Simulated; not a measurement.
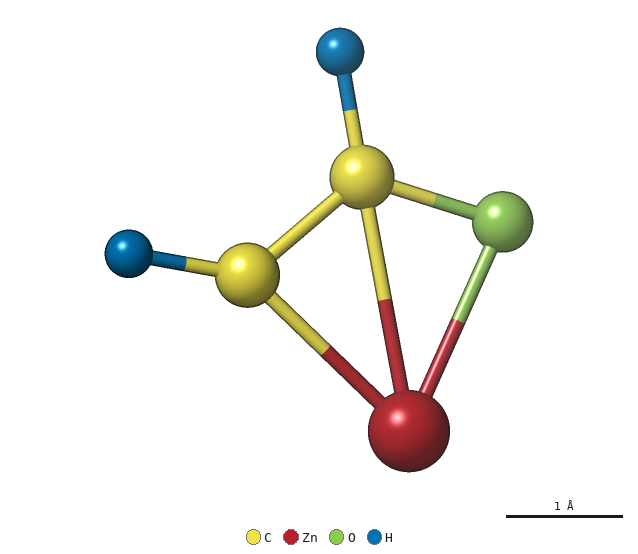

The picture shows the input geometry.

Input:

```yaml
crystal:
  periodic: [false, false, false]
  atoms:
    - {symbol: C, position_ang: [-0.277622, 0.184763, -0.472273]}
    - {symbol: C, position_ang: [0.315963, 0.208609, 0.743780]}
    - {symbol: Zn, position_ang: [0.648527, -1.676862, 0.337298]}
    - {symbol: O, position_ang: [-0.350494, -0.882898, -1.231536]}
    - {symbol: H, position_ang: [-0.736652, 1.096353, -0.879860]}
    - {symbol: H, position_ang: [0.442279, 1.005935, 1.456392]}
basis:
  gaussian: {orbitals: def2-SVP}
hamiltonian: {xc: {name: revPBE}, dispersion: d3bj}
md: {timestep: 1 fs, n_steps: 20, ensemble: nve, temperature: 1000, initial_velocities: maxwell_boltzmann, seed: 72}
```

Command:

```sh
dft run in.yaml --threads 2 --pin off --events-out ev --progress --plain --max-ram 4352MiB
```

Result (its end):

```
mean field -52556.05464533 eV, -1931.3993844424 hartree, gradient 8.1e-6 eV, S^2 0.000000; 0 other end points of the search recorded, 0 dependent functions left out
the calculation of the forces begins
reference -52556.05469652 eV, -1931.3993863239 hartree; 26, 26 occupied and 57, 57 virtual orbitals, 933 factors
933 factors; their error is unknown
mean field -52556.05464533 eV, -1931.3993844424 hartree, gradient 1.0e-5 eV, S^2 0.000000; 1 other end points of the search recorded, 0 dependent functions left out
the calculation of the forces begins
reference -52556.05469652 eV, -1931.3993863239 hartree; 26, 26 occupied and 57, 57 virtual orbitals, 933 factors
md step    20: t =    20.00 fs  T =   514.8 K  F+E_penalty+E_count = -52556.32835277 eV  E_kin = 0.266148 eV  conserved = -52556.06220482 eV  (30 SCF iters, 3 dispersion substeps)
Total energy: -52556.32840396 eV, -1931.4094448868 hartree
Atom 0 at    -0.187260     0.134269    -0.486727 Å, force    -0.480113     0.127906     0.051016 eV/Å
Atom 1 at     0.229379     0.161872     0.842864 Å, force    -0.006960    -0.551020    -0.914200 eV/Å
Atom 2 at     0.649564    -1.650042     0.330633 Å, force     0.459069    -1.586136     0.592623 eV/Å
Atom 3 at    -0.398928    -0.914161    -1.249775 Å, force     0.014252     0.053915    -0.034029 eV/Å
Atom 4 at    -0.495154     1.077358    -0.934196 Å, force    -0.291346     0.988780    -0.419284 eV/Å
Atom 5 at     0.857269     0.940156     1.224112 Å, force     0.305097     0.966555     0.723875 eV/Å
Dipole moment:     0.433201    -0.334851     0.131934 e Å
```

The run converged.

The run behind this (6 atoms in its input) took 29 s (wall time) on 2 threads of Arm Neoverse V1. The host was shared, so the time is rough. The program was a development build.
